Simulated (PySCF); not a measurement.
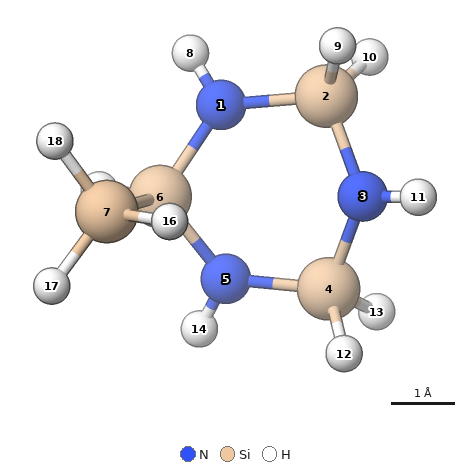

The input geometry (ball-and-stick view, seen at a tilt; atoms are numbered from 1 in the order of the input).

Geometry relaxation, with input and output: Si4N3H11 (part 1 of 2)

System: Si4N3H11.
Method: PBE0-D3(BJ)/def2-SVP geometry optimisation, gas phase (PySCF 2.14.0).

### The input
```
{"job": {"xc": "PBE0", "basis": "def2-SVP", "d3": "d3bj", "grid": 2, "kind": "geom", "shake": 0.01}, "charge": 0, "multiplicity": 1}
N      1.067706    -1.221368     0.347475
Si    -0.399145    -1.796264     1.073893
N     -1.700194    -0.815001     0.462921
Si    -1.794452    -0.078917    -1.088197
N     -0.230105     0.313071    -1.590122
Si     1.221020     0.234322    -0.634904
Si     1.522583     2.112845     0.667200
H      1.909506    -1.661370     0.604772
H     -0.381572    -1.595734     2.553696
H     -0.540464    -3.216171     0.737521
H     -2.553769    -0.903873     0.984443
H     -2.648997     1.122064    -0.893790
H     -2.440619    -0.970459    -2.101025
H     -0.165790     0.749191    -2.478935
H      2.293131    -0.100759    -1.597505
H      0.404181     2.449836     1.583802
H      1.720912     3.343712    -0.136895
H      2.697296     2.040515     1.531565
```

The first line tells a small driver script what to run in PySCF; the rest is the geometry in Å.

Run on 1 CPU thread, shared host.

Command:
```bash
OMP_NUM_THREADS=1 python <driver script> task.json out
```

### Log
```
step   0  E = -1327.82818813  max force = 0.027986
step   1  E = -1327.83798007  max force = 0.007506
step   2  E = -1327.83941840  max force = 0.004313
step   3  E = -1327.83983407  max force = 0.001588
step   4  E = -1327.84026294  max force = 0.002566
step   5  E = -1327.84084665  max force = 0.006982
step   6  E = -1327.84122259  max force = 0.005919
step   7  E = -1327.84168607  max force = 0.002003
step   8  E = -1327.84177909  max force = 0.001745
step   9  E = -1327.84193857  max force = 0.001195
step  10  E = -1327.84198466  max force = 0.000788
step  11  E = -1327.84201545  max force = 0.000586
step  12  E = -1327.84203645  max force = 0.000459
step  13  E = -1327.84205057  max force = 0.000372
optimisation converged
```

### Trajectory as extended XYZ (Å, eV, eV/Å), 14 frames, from step=0 to step=13
```
18
Properties=species:S:1:pos:R:3:forces:R:3 step=0 energy=-36132.04540
N     1.0677   -1.2214    0.3475   -1.4391   1.3255  -0.4931
Si   -0.3992   -1.7963    1.0739    0.1857   0.6304   0.1479
N    -1.7002   -0.8150    0.4629    0.9511  -0.4163   0.0481
Si   -1.7945   -0.0789   -1.0882   -1.4253  -0.0966   0.1139
N    -0.2301    0.3131   -1.5901    0.8153  -0.0150   0.7406
Si    1.2210    0.2343   -0.6349   -0.3603  -1.3924  -0.0496
Si    1.5226    2.1128    0.6672   -0.1288   0.6566   0.0390
H     1.9095   -1.6614    0.6048    1.3372  -0.7678   0.3666
H    -0.3816   -1.5957    2.5537   -0.0897  -0.2354   0.1444
H    -0.5405   -3.2162    0.7375   -0.0912  -0.6415   0.0593
H    -2.5538   -0.9039    0.9844   -0.4796   0.1538   0.2688
H    -2.6490    1.1221   -0.8938   -0.2708   0.1740  -0.1551
H    -2.4406   -0.9705   -2.1010   -0.0743   0.0542  -0.1492
H    -0.1658    0.7492   -2.4789    0.2040   0.4516  -1.0739
H     2.2931   -0.1008   -1.5975    0.5251   0.3826  -0.0994
H     0.4042    2.4498    1.5838   -0.3574  -0.2282   0.0395
H     1.7209    3.3437   -0.1369    0.0307   0.1878  -0.3302
H     2.6973    2.0405    1.5316    0.6671  -0.2232   0.3826
18
Properties=species:S:1:pos:R:3:forces:R:3 step=1 energy=-36132.31185
N     1.0695   -1.1925    0.4015    0.2091  -0.2220   0.0726
Si   -0.3817   -1.8087    1.1290   -0.0302  -0.0547  -0.1191
N    -1.6473   -0.8138    0.4715   -0.3860  -0.0041   0.2096
Si   -1.8442   -0.0461   -1.0769   -0.0502  -0.1775   0.0139
N    -0.2353    0.3558   -1.5612    0.2106   0.1095  -0.3341
Si    1.2309    0.2018   -0.6287    0.0110   0.3627   0.1114
Si    1.5985    2.1470    0.6449   -0.1429  -0.1642  -0.0082
H     1.9298   -1.6975    0.5990   -0.0131  -0.0016  -0.0344
H    -0.4240   -1.7264    2.6273   -0.0137   0.1630  -0.0565
H    -0.5320   -3.2793    0.8491    0.0687   0.0911  -0.1073
H    -2.4732   -0.7552    1.0658    0.0983   0.0539  -0.0096
H    -2.7638    1.1304   -0.9334    0.0529  -0.0164   0.1370
H    -2.4899   -0.9073   -2.1261    0.0754  -0.0048   0.0286
H    -0.1279    0.7230   -2.5038    0.0496  -0.0430   0.0308
H     2.4251    0.0758   -1.5365   -0.1682  -0.2148  -0.0241
H     0.3983    2.3452    1.5203    0.0383   0.0843   0.0433
H     1.7764    3.3601   -0.2175   -0.0146   0.0078   0.0152
H     2.8126    2.0113    1.5118    0.0050   0.0307   0.0310
18
Properties=species:S:1:pos:R:3:forces:R:3 step=2 energy=-36132.35099
N     1.0846   -1.2068    0.3852    0.0192  -0.0580   0.0108
Si   -0.3778   -1.7922    1.1119    0.0055  -0.1172   0.1325
N    -1.6529   -0.7870    0.4926   -0.0088  -0.0449  -0.0350
Si   -1.8264   -0.0527   -1.0731   -0.1591   0.0443  -0.0614
N    -0.2206    0.3457   -1.5887    0.0173  -0.0072  -0.0571
Si    1.2293    0.1978   -0.6336    0.1153   0.2218   0.0503
Si    1.5671    2.1338    0.6611   -0.0668  -0.0724   0.0047
H     1.9421   -1.7197    0.5729   -0.0442  -0.0128  -0.0435
H    -0.4028   -1.6816    2.6058   -0.0203   0.0518   0.0053
H    -0.5366   -3.2551    0.8190    0.0230   0.0201  -0.0610
H    -2.4652   -0.7035    1.0993    0.0830   0.0747   0.0008
H    -2.7303    1.1316   -0.9147    0.0030   0.0074   0.0448
H    -2.4801   -0.9257   -2.1033    0.0496  -0.0173  -0.0050
H    -0.1061    0.6986   -2.5351    0.0082  -0.0619   0.0191
H     2.4060    0.0323   -1.5481   -0.0307  -0.0638  -0.0199
H     0.3710    2.3438    1.5400    0.0185   0.0204   0.0082
H     1.7429    3.3533   -0.1921   -0.0095   0.0090  -0.0013
H     2.7775    2.0112    1.5371   -0.0033   0.0061   0.0077
18
Properties=species:S:1:pos:R:3:forces:R:3 step=3 energy=-36132.36230
N     1.0918   -1.2182    0.3740   -0.0048   0.0156   0.0111
Si   -0.3704   -1.7871    1.1130    0.0199  -0.0296   0.0711
N    -1.6358   -0.7681    0.4944    0.0290  -0.0628  -0.0643
Si   -1.8212   -0.0468   -1.0762   -0.0400   0.0509  -0.0224
N    -0.2127    0.3342   -1.6043   -0.0422   0.0035   0.0149
Si    1.2323    0.1952   -0.6382    0.0321   0.0443   0.0338
Si    1.5401    2.1225    0.6721   -0.0109  -0.0019   0.0071
H     1.9449   -1.7410    0.5481   -0.0061  -0.0297  -0.0494
H    -0.3900   -1.6527    2.6052   -0.0288  -0.0071   0.0030
H    -0.5400   -3.2454    0.8113    0.0076  -0.0076  -0.0052
H    -2.4307   -0.6514    1.1153    0.0161   0.0817   0.0504
H    -2.7122    1.1456   -0.9041   -0.0120  -0.0099   0.0053
H    -2.4791   -0.9286   -2.0944    0.0162   0.0028  -0.0176
H    -0.0935    0.6687   -2.5556    0.0123  -0.0525  -0.0257
H     2.4002    0.0084   -1.5575    0.0207   0.0181   0.0003
H     0.3435    2.3283    1.5505   -0.0019  -0.0148  -0.0066
H     1.7080    3.3495   -0.1728   -0.0047   0.0021  -0.0025
H     2.7465    2.0105    1.5555   -0.0024  -0.0031  -0.0035
18
Properties=species:S:1:pos:R:3:forces:R:3 step=4 energy=-36132.37397
N     1.1066   -1.2398    0.3524   -0.0152   0.0641   0.0368
Si   -0.3557   -1.7763    1.1166    0.0251   0.0621  -0.0138
N    -1.6021   -0.7288    0.5017    0.0108  -0.0731  -0.0626
Si   -1.8082   -0.0333   -1.0794    0.0741   0.0367   0.0165
N    -0.1981    0.3114   -1.6318   -0.0600   0.0423   0.0534
Si    1.2388    0.1872   -0.6474   -0.0568  -0.1320  -0.0098
Si    1.4897    2.1003    0.6879    0.0337   0.0655   0.0134
H     1.9521   -1.7822    0.4973    0.0099  -0.0412  -0.0562
H    -0.3669   -1.6147    2.6059   -0.0243  -0.0530   0.0064
H    -0.5548   -3.2297    0.8143   -0.0013  -0.0213   0.0390
H    -2.3611   -0.5449    1.1499    0.0068   0.0744   0.0554
H    -2.6775    1.1733   -0.8973   -0.0293  -0.0187  -0.0235
H    -2.4823   -0.9245   -2.0772   -0.0169   0.0156  -0.0170
H    -0.0710    0.6089   -2.5937    0.0095  -0.0561  -0.0420
H     2.4054   -0.0055   -1.5661    0.0525   0.0849   0.0275
H     0.2824    2.2743    1.5574   -0.0193  -0.0363  -0.0133
H     1.6374    3.3422   -0.1397    0.0006  -0.0071   0.0010
H     2.6871    2.0060    1.5856    0.0001  -0.0067  -0.0114
18
Properties=species:S:1:pos:R:3:forces:R:3 step=5 energy=-36132.38985
N     1.1380   -1.2895    0.3036   -0.0047   0.1337   0.0956
Si   -0.3215   -1.7468    1.1241    0.0288   0.1462  -0.1139
N    -1.5210   -0.6354    0.5185   -0.0231  -0.0893  -0.0466
Si   -1.7736    0.0005   -1.0835    0.1887   0.0031   0.0346
N    -0.1664    0.2584   -1.6922   -0.0630   0.1307   0.0980
Si    1.2490    0.1653   -0.6669   -0.1467  -0.3590  -0.1020
Si    1.3724    2.0467    0.7199    0.0631   0.1359   0.0329
H     1.9615   -1.8766    0.3794    0.0130  -0.0493  -0.0626
H    -0.3070   -1.5411    2.6077   -0.0069  -0.0951   0.0113
H    -0.5944   -3.1901    0.8378   -0.0213  -0.0293   0.0793
H    -2.1797   -0.3021    1.2146   -0.0085   0.0461   0.0499
H    -2.5962    1.2381   -0.8942   -0.0396  -0.0220  -0.0558
H    -2.4971   -0.9053   -2.0303   -0.0561   0.0219   0.0000
H    -0.0252    0.4671   -2.6745    0.0011  -0.0620  -0.0469
H     2.4294   -0.0058   -1.5705    0.0826   0.1524   0.0588
H     0.1359    2.1315    1.5601   -0.0223  -0.0404  -0.0159
H     1.4711    3.3192   -0.0677    0.0096  -0.0152   0.0028
H     2.5465    1.9898    1.6503    0.0055  -0.0082  -0.0194
18
Properties=species:S:1:pos:R:3:forces:R:3 step=6 energy=-36132.40008
N     1.1469   -1.3045    0.2896    0.0263   0.1218   0.1025
Si   -0.3110   -1.7365    1.1265    0.0091   0.1150  -0.1117
N    -1.4942   -0.6045    0.5246   -0.0404  -0.0682  -0.0188
Si   -1.7615    0.0112   -1.0841    0.1513  -0.0226   0.0298
N    -0.1577    0.2419   -1.7099   -0.0247   0.1477   0.0709
Si    1.2503    0.1570   -0.6721   -0.1364  -0.3044  -0.0939
Si    1.3357    2.0322    0.7290    0.0423   0.0931   0.0211
H     1.9590   -1.9105    0.3341    0.0022  -0.0439  -0.0537
H    -0.2868   -1.5319    2.6102    0.0035  -0.0676   0.0046
H    -0.6131   -3.1765    0.8517   -0.0157  -0.0179   0.0576
H    -2.1112   -0.2197    1.2330   -0.0058   0.0226   0.0286
H    -2.5747    1.2563   -0.9042   -0.0235  -0.0153  -0.0422
H    -2.5058   -0.8997   -2.0099   -0.0431   0.0149   0.0065
H    -0.0129    0.4110   -2.6994   -0.0031  -0.0572  -0.0338
H     2.4468    0.0179   -1.5603    0.0541   0.1156   0.0519
H     0.0898    2.0826    1.5579   -0.0116  -0.0176  -0.0057
H     1.4181    3.3121   -0.0473    0.0087  -0.0106   0.0003
H     2.5038    1.9853    1.6668    0.0068  -0.0056  -0.0141
18
Properties=species:S:1:pos:R:3:forces:R:3 step=7 energy=-36132.41269
N     1.1498   -1.3052    0.2920    0.0847   0.0342   0.0604
Si   -0.3109   -1.7337    1.1255   -0.0353  -0.0181  -0.0257
N    -1.4903   -0.5949    0.5303   -0.0342   0.0109   0.0348
Si   -1.7564    0.0091   -1.0837   -0.0220  -0.0449   0.0081
N    -0.1572    0.2414   -1.7127    0.0635   0.1030  -0.0280
Si    1.2455    0.1541   -0.6688   -0.0535   0.0030   0.0090
Si    1.3291    2.0400    0.7313   -0.0257  -0.0534  -0.0183
H     1.9466   -1.9338    0.2949   -0.0268  -0.0242  -0.0275
H    -0.2844   -1.5666    2.6136    0.0126   0.0274  -0.0070
H    -0.6303   -3.1728    0.8590    0.0121   0.0079  -0.0210
H    -2.0784   -0.1769    1.2461    0.0104  -0.0133  -0.0179
H    -2.5848    1.2477   -0.9332    0.0165   0.0060   0.0138
H    -2.5109   -0.9106   -1.9940    0.0141  -0.0071   0.0034
H    -0.0100    0.3607   -2.7098   -0.0074  -0.0421   0.0004
H     2.4701    0.0792   -1.5269   -0.0163  -0.0202   0.0003
H     0.0824    2.0771    1.5604    0.0046   0.0274   0.0176
H     1.4083    3.3169   -0.0480   -0.0008   0.0030  -0.0056
H     2.5036    1.9921    1.6601    0.0037   0.0004   0.0031
```

The PBE0-D3(BJ)/def2-SVP geometry optimisation behind this (18 atoms in its input) took 6 min of wall time on one thread of Intel Xeon Platinum 8375C, with a peak memory of 0.86 GiB. The machine was shared with other jobs.
